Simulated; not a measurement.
Li2 (lithium dimer): methods side by side

Li2: 2 atoms, total charge 0, spin state singlet. As SMILES, `[Li][Li]`. Geometry: the measured bond length. The run starts from this shape.

```
atom   x (Å)   y (Å)   z (Å)
  Li  0.0000  0.0000  0.0000
  Li  0.0000  0.0000  2.6729
```

Each level gives the adiabatic ionisation energy (to the doublet cation, no zero-point term) (eV). The values are calculated.

```
          level                   kind  program  value (eV)  less CCSD(T)/cc-pVTZ  CPU time (all runs)
     HF/cc-pVTZ           Hartree–Fock  unnamed        4.24                 -0.88               0.89 s
   BLYP/cc-pVTZ                    GGA  unnamed        5.14                 +0.02                 11 s
 B2PLYP/cc-pVTZ          double hybrid  unnamed        5.09                 -0.03                 23 s
    MP2/cc-pVTZ    perturbation theory  unnamed        4.83                 -0.29                3.3 s
CCSD(T)/cc-pVTZ  coupled cluster or CI  unnamed        5.12                  0.00                 95 s
```

Differences are taken from CCSD(T)/cc-pVTZ for orientation; it has basis-set and higher-order errors of its own. The values span 4.24 to 5.14 eV. Times are those of the runs behind each value, whatever else they computed, on shared processors: orders of magnitude only.

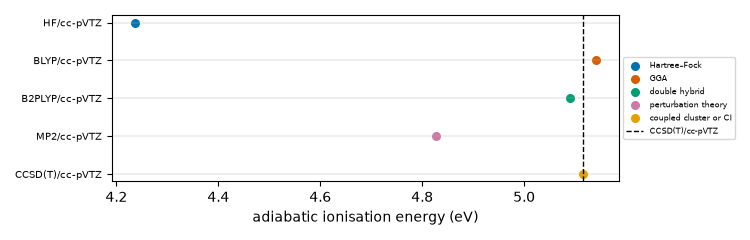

The values of the table, level by level.

Cost: 10 timed runs behind this (inputs of 2 atoms) needed 0.44 to 76 s of wall time each (median 5.6 s), on one thread of Arm Neoverse V1. Launch command of the longest: `dft run job.yaml --threads 1 --pin off --max-ram 3480MiB --events-out events.jsonl --progress --plain --runs-dir runs`. The hosts were shared, and the program was a development build.
